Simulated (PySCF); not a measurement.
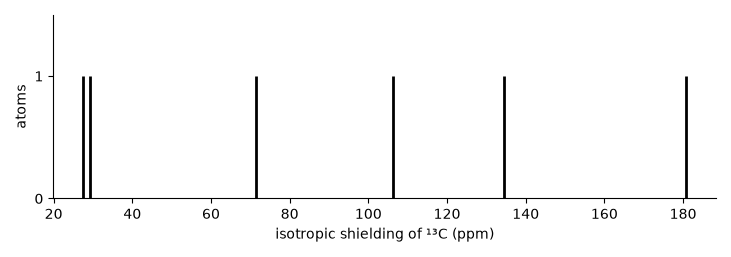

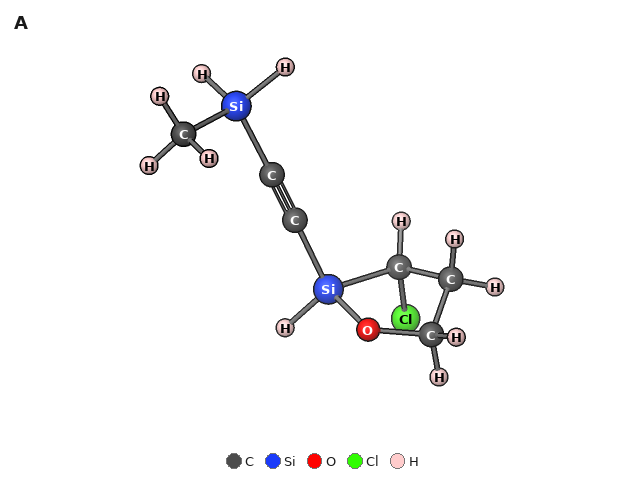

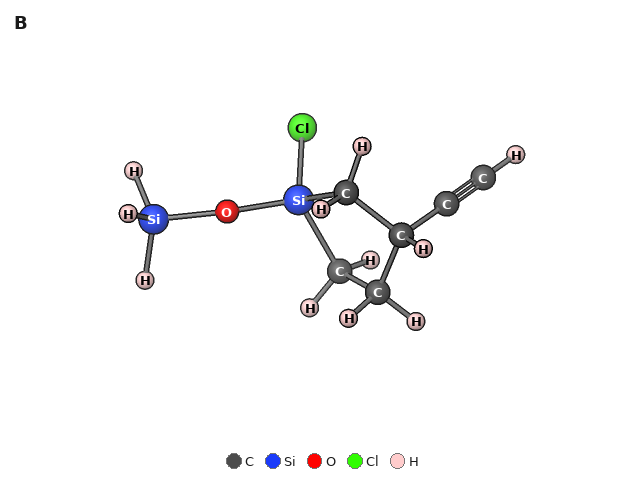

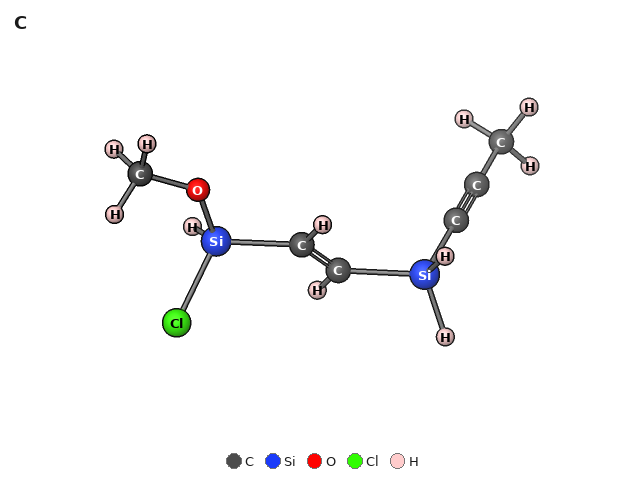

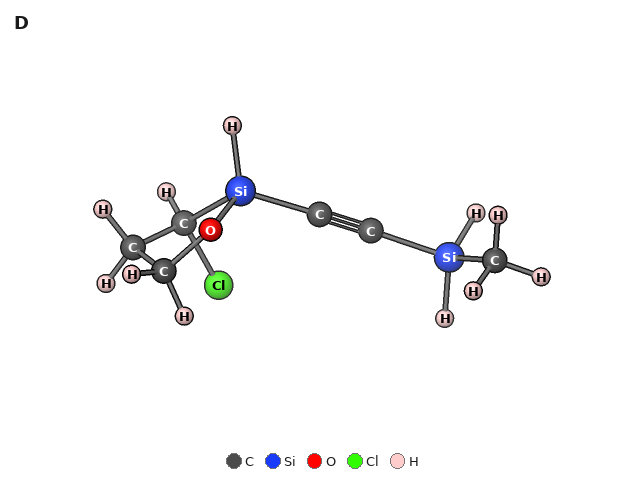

The sticks are computed shieldings of one of the molecules, for one fixed geometry (GFN2-xTB) with near-equal lines merged to their mean. Low shielding means a high chemical shift. Method: GIAO PBE0/pcSseg-1 NMR shielding, non-relativistic, gas phase (PySCF 2.14.0).

Which molecule gives this pattern?

C, `CC#C[SiH2]/C=C/[Si@@H](Cl)OC`. Its 6 C atoms give lines at 27.5, 29.2, 71.5, 106.2, 134.6, 180.7 ppm.

The geometry is semi-empirical. Around Si such bond lengths and angles can be off by a tenth of an ångström or more and by several degrees, and values that hang on the shape move with them.

Time and hardware: 4 timed runs behind this (PBE0/pcSseg-1 NMR shielding; inputs of 21 atoms) needed 61 to 76 s of wall time each, on one thread of Intel Xeon Platinum 8488C. The hosts were shared with other jobs.
